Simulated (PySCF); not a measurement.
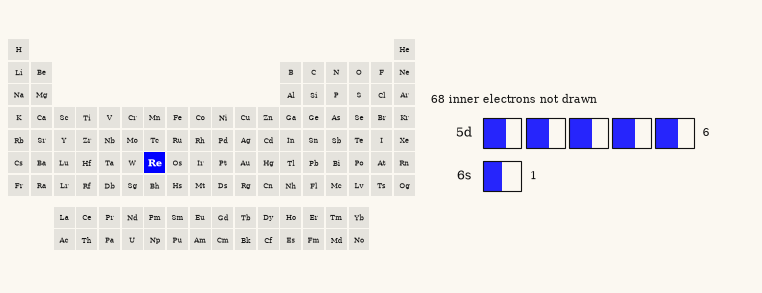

Figure 1. Left, the place of rhenium in the periodic table; right, the outer shells of the nominal configuration: a box for each of the 2l + 1 orbitals, shaded by the share of the shell that is filled, with the electron count at the right.

Atomic calculation for Re

- system: Re, configuration 1s2 2s2 2p6 3s2 3p6 3d10 4s2 4p6 4d10 4f14 5s2 5p6 5d6 6s1, multiplicity 6.
- method: unrestricted HF, def2-TZVPPD with ECP60, scalar-relativistic core potential (PySCF)

**Input**
```python
from pyscf import gto, scf, dft, mp, cc
mol = gto.M(atom="Re 0 0 0", charge=0, spin=5, symmetry="D2h",
            basis="def2-TZVPPD",
            ecp="def2-TZVPPD")
mf = scf.UHF(mol)
mf.irrep_nelec = {'Ag': (4, 1), 'B1g': (1, 1), 'B2g': (1, 0), 'B3g': (1, 0), 'B1u': (1, 1), 'B2u': (1, 1), 'B3u': (1, 1)}
mf.kernel()
```

The script is an equivalent of what the driver set up; the driver started from orbitals of its own, so the log can be shorter than this script's would be, and it computed the properties (radii, ⟨L²⟩, response) afterwards. It held the occupations shell by shell, which the script's counts by irreducible representation don't always enforce.

**The program's output (extracts)**
```
damping factor = 0
level_shift factor = 0
DIIS = <class 'pyscf.scf.diis.CDIIS'>
diis_start_cycle = 1
diis_space = 10
diis_damp = 0
SCF conv_tol = 1e-09
SCF conv_tol_grad = None
number electrons alpha = 10  beta = 5
cycle= 1 E= -77.4678081340892  delta_E= -0.00372  |g|= 0.0191  |ddm|= 0.0583
cycle= 2 E= -77.4679646352288  delta_E= -0.000157  |g|= 0.00511  |ddm|= 0.0182
cycle= 3 E= -77.4679876626375  delta_E= -2.3e-05  |g|= 0.00124  |ddm|= 0.0115
cycle= 4 E= -77.4679905287389  delta_E= -2.87e-06  |g|= 0.000622  |ddm|= 0.00349
cycle= 5 E= -77.4679913973176  delta_E= -8.69e-07  |g|= 0.000101  |ddm|= 0.00284
cycle= 6 E= -77.4679914202908  delta_E= -2.3e-08  |g|= 2.13e-05  |ddm|= 0.00035
cycle= 7 E= -77.4679914212618  delta_E= -9.71e-10  |g|= 3.04e-06  |ddm|= 0.00013
converged SCF energy = -77.4679914212618  <S^2> = 8.756296  2S+1 = 6.0020983
```

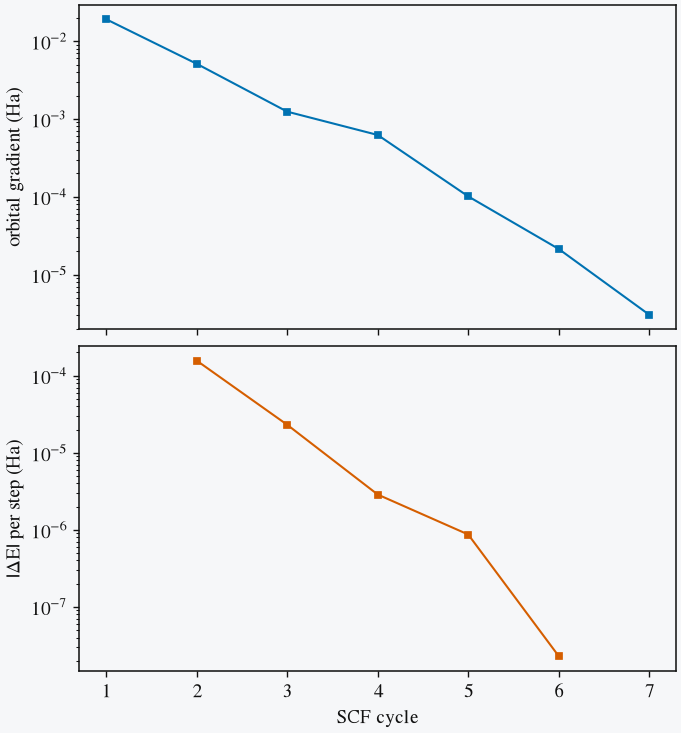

Figure 2. Convergence: orbital gradient and change of the energy from step to step (the smallest changes aren't drawn) against the SCF cycle. The residual falls at every step. It goes from 0.019 to 3.0×10⁻⁶ in 7 steps.

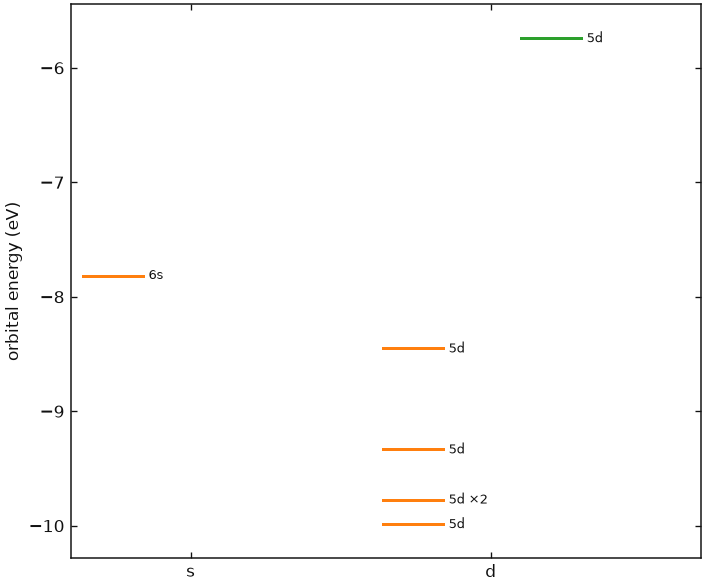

Figure 3. Orbital energies of the mean field, from the top down to −9.99 eV, by angular momentum, α spin at the left of each column and β at the right; ×n counts the orbitals under one label. The highest filled orbital is 5d β at −5.74 eV, the lowest empty one s β at 0.649 eV.

**Summary**

| quantity | value |
| --- | --- |
| outcome | converged |
| total energy (valence electrons, under a core potential) | −77.467991 hartree |
| ⟨S²⟩ | 8.756 |
| ⟨L²⟩ | 6.03 |
| SCF iterations | 7 |
| hardware | 1 CPU thread, shared host |

**Remarks**

This is not the ground configuration of the species.
